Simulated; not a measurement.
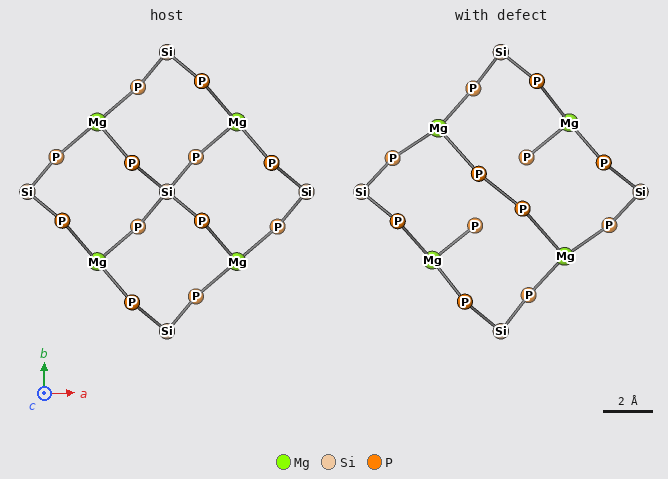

Left: perfect MgSiP₂. Right: the same region with one point defect, after relaxing the atoms in a supercell of 64 sites. Style: ball-and-stick. Shown: the atoms within 6.0 Å of one point, in a slice 3.4 Å thick across the line of sight, along the c axis.

The calculation used DFT, PBEsol, PAW, plane waves. Settings: plane-wave cutoff 420 eV; k-point mesh 1 × 1 × 1; mesh shifted by (0.25, 0.25, 0.25); no spin polarisation. Fermi-Dirac smearing of 0.01 eV. A uniform background neutralises the charged cell. The axes drawn are those of the host's conventional cell.

Question: Which defect is it?

Answer: A silicon atom is taken out (a vacancy).

The charge state of the cell is −2.

Question: What does the relaxation do around it?

Answer: Around the empty Si site the host had 4 P at 2.25 Å; after relaxation the nearest atoms are 2 P at 1.72 to 1.86 Å. Of the host's atoms, a phosphorus atom moves furthest from its site, by 0.73 Å.

Limits of the set-up: the cell is charged, on a uniform background, and energies carry no finite-size correction.

The PBEsol relaxation behind this (63 atoms in its input) took 2.4 min on 7 threads of Arm Neoverse V2. The command was `dft run in.yaml --threads 7 --pin off --max-ram 13300MiB --runs-dir r --events-out ev --progress --plain`. The machine was shared, and the program was a development build.
